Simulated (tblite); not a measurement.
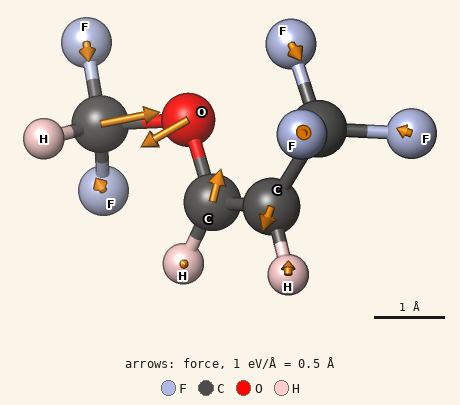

Starting geometry of C$_{4}$H$_{3}$F$_{5}$O with the computed forces as orange arrows. Style: ball-and-stick. Shown from a free direction.

These are results of GFN2-xTB geometry optimisation, gas phase (tblite 0.8.0), not measurements. 

> What follows when this structure is relaxed?

It isn't relaxed: the largest force vector, on a C atom, is 1.78 eV/Å. The final displacements have little in common with the starting forces (cosine between the two patterns 0.18). The energy falls by 15.9 kJ/mol in 182 geometry steps. The largest moves after the best rigid fit, 1.56 Å, are those of F and H atoms. By element the largest moves are F 1.56 Å, H 1.55 Å, C 0.50 Å, O 0.20 Å. Near-neighbour distances that change, for instance: C–O 1.428 → 1.359 Å, C–O 1.382 → 1.356 Å, C–F 1.358 → 1.336 Å, C–H 1.093 → 1.075 Å. Among the angles between lasting bonds that change: C–C–C 128.6° → 122.3°, C–O–C 112.9° → 118.6°, C–C–H 118.0° → 121.6°. Among other motions, groups turn about C–O by about 85°, C–C by about 60°, C–O by about 20°. Cost: 1.8 s on 1 thread of Arm Neoverse N1, on a shared host.
